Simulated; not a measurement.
## Single-point calculation, with input and output: Ga₂PN

System: Ga₂PN (R3m, 4 atoms in the cell).
Method: DFT PBEsol, scalar-relativistic, plane waves, PAW, no spin polarisation.

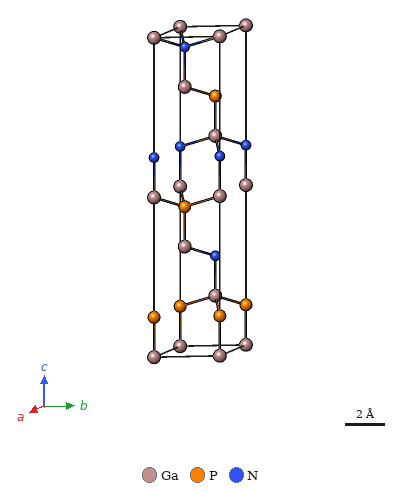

The structure as given in the input (ball-and-stick view of the cell 3 times as large as that of the calculation, set on its symmetry axes, seen slightly off an axis). An atom can appear more than once, as a periodic image. Near neighbours in the periodic cell (some may lie outside the picture): Ga has 3 N at 2.08 Å and 1 P at 2.08 Å; Ga has 1 N at 2.08 Å and 3 P at 2.08 Å; P has 4 Ga at 2.08 Å; N has 4 Ga at 2.08 Å.

## Input file
```yaml
crystal:
  lattice:
    - [1.7022139215, 0.9827736658, 5.5594073877]
    - [-1.7022139215, 0.9827736658, 5.5594073877]
    - [0.0, -1.9655473316, 5.5594073877]
  atoms:
    - { symbol: Ga, position: [0.0, 0.0, 0.0] }
    - { symbol: Ga, position: [0.5, 0.5, 0.5] }
    - { symbol: P, position: [0.875, 0.875, 0.875] }
    - { symbol: "N", position: [0.375, 0.375, 0.375] }
basis:
  ecutwfc: 420
kpoints:
  mp_grid: { grid: [6, 6, 6] }
hamiltonian:
  xc: pbesol
scf:
  occupations: { method: gaussian, width: 0.1 }
output:
  forces: true
  stress: true
  eigenvalues: true
```

Hardware: 2 threads of Arm Neoverse V2, 24 GiB of memory available, shared host.

Launched with:
```bash
dft run input.yaml --threads 2 --pin off --max-ram 6144MiB --backend cpu --events-out ev --progress --plain --runs-dir out
```

## The program's output
```
basis.fft_grid_basis auto: the FFT boxes are laid along the combinations [[1, 0, -1], [0, 1, -1], [0, 0, 1]] of the cell's own vectors, 3.404, 3.404 and 5.897 Å long. The dense box has 24×24×40 points. Along the cell's own vectors, as sized, it would have 40×40×40, 2.78 times as many. Of the 6 symmetry operations that the crystal satisfies within crystal.symmetry.tolerance (time reversal apart; of a slab, those that keep its plane) the dense box along the cell's own vectors carries 6, and the one as laid loses 4 of those. basis.fft_grid_basis: typed keeps the cell's own vectors: state it where this run's energies or levels are differenced outside the engine with another run's, or held beside a run that keeps those vectors.
Engine: dft, aarch64-unknown-linux-gnu
Pseudopotentials: kind: paw
Pseudopotential: Ga, paw, valence charge 13, recommended cutoff 420 eV (normal), Ga.paw
Pseudopotential: P, paw, valence charge 5, recommended cutoff 420 eV (normal), P.paw
Pseudopotential: N, paw, valence charge 5, recommended cutoff 420 eV (normal), N.paw
Functional definition: PBEsol
  exchange = pbesol_x
  correlation = pbesol_c
Crystal: 4 atoms, lattice volume = 55.802 Å³
Basis set: ecut = 420 eV, 1081 PW (Γ), FFT grids on a1−a3, a2−a3, a3, exchange–correlation on 48×48×80 points (8 copies of the dense FFT grid, shifted against one another)
Bands: 22, of which v1, the nominal top of the filled ones, is band 18 counted from 1 (17 counted from 0)
Symmetry: 6 space group operations
Space group: R3m (ITA 160), of the structure as read, at distance tolerance 3.8e-5 Å
k-points: 32 of 216 (time reversal used)
Non-local potential: Ga, projectors of the file, l = 0: 2, l = 1: 2, l = 2: 3, l = 3: 1
Non-local potential: P, projectors of the file, l = 0: 2, l = 1: 2, l = 2: 2
Non-local potential: N, projectors of the file, l = 0: 2, l = 1: 2, l = 2: 1
PAW form: soft (Blöchl's): semilocal exchange-correlation on the pseudo side does not see the compensation charge
PAW frozen core: Ga, regenerated for the run's functional, and the local potential with it (the file was generated under x = pbe(κ = 0.804, μ = 0.2195149727645171), c = pbe(β = 0.06672455060314922))
PAW frozen core: P, regenerated for the run's functional, and the local potential with it (the file was generated under x = pbe(κ = 0.804, μ = 0.2195149727645171), c = pbe(β = 0.06672455060314922))
PAW frozen core: N, regenerated for the run's functional, and the local potential with it (the file was generated under x = pbe(κ = 0.804, μ = 0.2195149727645171), c = pbe(β = 0.06672455060314922))
PAW one-centre angular grid: Ga, 590 points (default); XC on 64 Gauss nodes
PAW one-centre angular grid: P, 110 points (default); XC on 64 Gauss nodes
PAW one-centre angular grid: N, 110 points (default); XC on 64 Gauss nodes
Initial density: superposition of atomic densities (neutral atoms: chi_scale 0, normalization atom), corrected by the library's trained network
Initial wavefunctions: pseudopotential atomic-orbital guess
Functional: x = pbesol(κ = 0.804, μ = 0.12345679012345678), c = pbesol(β = 0.046)
SCF iter   1: F=—  HF=-8604.549890 eV  |F-HF|=—  |Δ(HF+E_count)|=         —  Δρ=1.07e-2  dr2=6.12e-2  ethr=1.77e-3  ⟨swp⟩=6.3  Hψ=3468  notcnv=0
preconditioner: auto → none  [insulator: Δε(μ)=0.563 eV  Ē_g=15.187 eV  σ=0.100 eV  W_gap=1.00  n_scr=16 (ndim 8)  ℏωp=29.8 eV  f_vac=0.001  D(μ)=0.00/eV (n_scr^D=0)  ε∞_Penn≈4.9]
SCF iter   2: F=—  HF=-8604.534313 eV  |F-HF|=—  |Δ(HF+E_count)|=   1.56e-2  Δρ=2.16e-3  dr2=2.94e-3  ethr=1.70e-4  ⟨swp⟩=3.0  Hψ=1671  notcnv=0
SCF iter   3: F=—  HF=-8604.533661 eV  |F-HF|=—  |Δ(HF+E_count)|=   6.52e-4  Δρ=9.02e-4  dr2=3.76e-4  ethr=8.16e-6  ⟨swp⟩=3.1  Hψ=1381  notcnv=0
SCF iter   4: F=—  HF=-8604.533568 eV  |F-HF|=—  |Δ(HF+E_count)|=   9.24e-5  Δρ=3.16e-4  dr2=3.19e-5  ethr=1.04e-6  ⟨swp⟩=2.1  Hψ=1248  notcnv=0
SCF iter   5: F=—  HF=-8604.533570 eV  |F-HF|=—  |Δ(HF+E_count)|=   1.58e-6  Δρ=7.61e-5  dr2=3.45e-6  ethr=8.85e-8  ⟨swp⟩=3.2  Hψ=1293  notcnv=0
SCF iter   6: F=—  HF=-8604.533569 eV  |F-HF|=—  |Δ(HF+E_count)|=   1.02e-6  Δρ=2.51e-5  dr2=1.51e-7  ethr=9.57e-9  ⟨swp⟩=2.1  Hψ=1287  notcnv=0
SCF iter   7: F=-8604.533569 eV  HF=-8604.533569 eV  |F-HF|=4.19e-9  |Δ(HF+E_count)|=   8.10e-8  Δρ=4.45e-6  dr2=4.95e-9  ethr=2.78e-10  ⟨swp⟩=7.2  Hψ=3409  notcnv=0
SCF 1 converged in 7 iterations: F = -8604.533569 eV  dr2 = 4.95e-9
  greatest PAW one-centre occupation: 0.995 electrons in one spin orbital (limit 2), on the Ga atom at site 0 (counted from 0), in its partial waves of l = 2
```

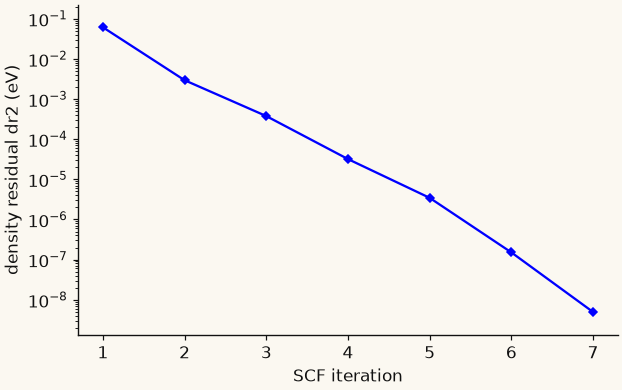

Convergence of the self-consistent field: density residual dr2 against the SCF iteration. The residual falls at every step.

```
SCF converged after 7 iterations
Free energy (F): -8604.533569 eV
Harris-Foulkes:  -8604.533569 eV  (|F-HF|=4.19e-9)
Internal energy: -8604.533569 eV  (E = F + TS)
E sigma→0 (E₀):  -8604.533569 eV
Entropy (-TS):   -0.000000 eV (-0.000 meV/atom)
Fermi energy:    10.240128 eV
--- Per-component energies (eV) ---
  E_band       = -34.641183
  E_kinetic    = 440.092576
  E_local      = -4041.187154  (includes V_loc(G=0)·N_el)
  E_nonlocal   = 934.966250
  E_hartree    = 1868.976291
  E_xc         = -262.133211
  E_vxc        = -258.787729  (∫ρ·V_xc dr)
  E_paw        = -4575.009584  (= ΣΔE_a)
  E_vpaw       = -847.677514  (= ΣTr[D̂ρ^β])
  E_aug_tail   = -0.000064  (compensation charges beyond the density's cutoff)
  E_ewald      = -2972.038823
  E_core_change = 1.800151  (= ΣΔE_core)
  E_smearing   = -0.000000  (= −TS)
  E_closure    = 0.000000  (closes the sum)
  Σ components = -8604.533569   (vs F -8604.533569, Δ=0.00e0)
--- Forces (eV/Å), atoms counted from 1 ---
  atom   1  Ga     0.00000000     0.00000000     4.78244517
  atom   2  Ga     0.00000000    -0.00000000    -4.55899767
  atom   3  P      0.00000000     0.00000000    -0.36399109
  atom   4  N     -0.00000000    -0.00000000     0.14054402
  max |Σ_I F_I| component: 4.34e-7 eV/Å
--- Stress (GPa, compression-positive) ---
       22.613024       0.000000       0.000000
        0.000000      22.613024       0.000000
        0.000000       0.000000      20.423725
  P = ⅓ Tr σ = 21.8833 GPa (218.833 kbar)
--- Band table (eV; the first three rows and the last of 32) ---
  k-point 0: bands = ["-5.4239", "-5.3920", "-5.1699", "-5.1699", "-4.8741", "-4.8730", "-4.8730", "-4.5331", "-4.5331", "-4.4576", "-4.4576", "-2.3997", "2.0291", "8.4271", "8.4271", "9.5471", "9.9468", "9.9468", "10.5220", "14.1565", "14.7793", "14.7793"]
  k-point 1: bands = ["-5.4188", "-5.3681", "-5.1361", "-4.9941", "-4.8835", "-4.8712", "-4.8076", "-4.5255", "-4.4897", "-4.4435", "-4.3993", "-2.1604", "2.4078", "6.6565", "7.7722", "8.0933", "9.1124", "9.1329", "11.9800", "13.8635", "15.3608", "16.0836"]
  k-point 2: bands = ["-5.4608", "-5.3305", "-5.0710", "-4.9633", "-4.8631", "-4.8304", "-4.7204", "-4.5257", "-4.5079", "-4.3987", "-3.5780", "-1.5538", "2.9275", "4.5006", "5.4202", "7.5463", "7.8312", "8.0096", "12.6703", "13.6105", "14.3127", "16.3473"]
  k-point 31: bands = ["-5.4362", "-5.2574", "-5.1666", "-5.1666", "-4.8663", "-4.8663", "-4.5434", "-4.5434", "-4.4586", "-4.4586", "-4.3150", "-3.7424", "4.4699", "6.2153", "8.6280", "8.6280", "9.5832", "9.5832", "12.4393", "13.6016", "15.0459", "15.0459"]
```

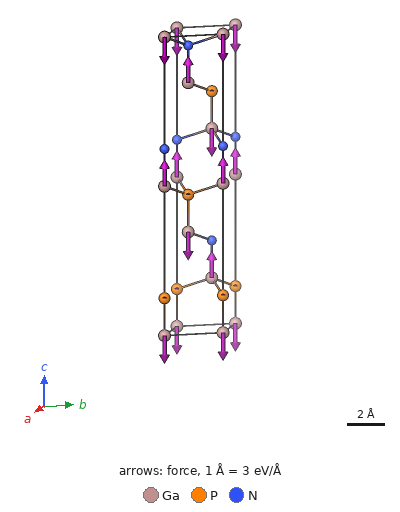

Forces on the atoms as pink arrows (ball-and-stick view of the cell 3 times as large as that of the calculation, set on its symmetry axes, seen slightly off an axis); the smallest are left out. The largest act on Ga1 (4.78 eV/Å); Ga2 (4.56 eV/Å). Atoms are counted from 1 in the order of the input and aren't labelled in the picture. The geometry is not a stationary point of this energy.

## Results in brief

```json
{"quantity": "outcome", "value": "converged"}
{"quantity": "space group (tolerance 0.01 Å)", "value": "R3m (160)"}
{"quantity": "electrons treated", "value": "36"}
{"quantity": "free energy", "value": "−8604.5336 eV"}
{"quantity": "Fermi energy", "value": "10.240 eV"}
{"quantity": "gap on the k-point mesh", "value": "0.58 eV"}
{"quantity": "pressure", "value": "21.88 GPa"}
{"quantity": "largest force (length of the vector)", "value": "4.782 eV/Å"}
{"quantity": "wall time", "value": "2.1 s (CPU time 4 s)"}
{"quantity": "peak memory", "value": "0.35 GiB"}
```

The cell is under a pressure of 22 GPa at this level, so it is not at its equilibrium volume.
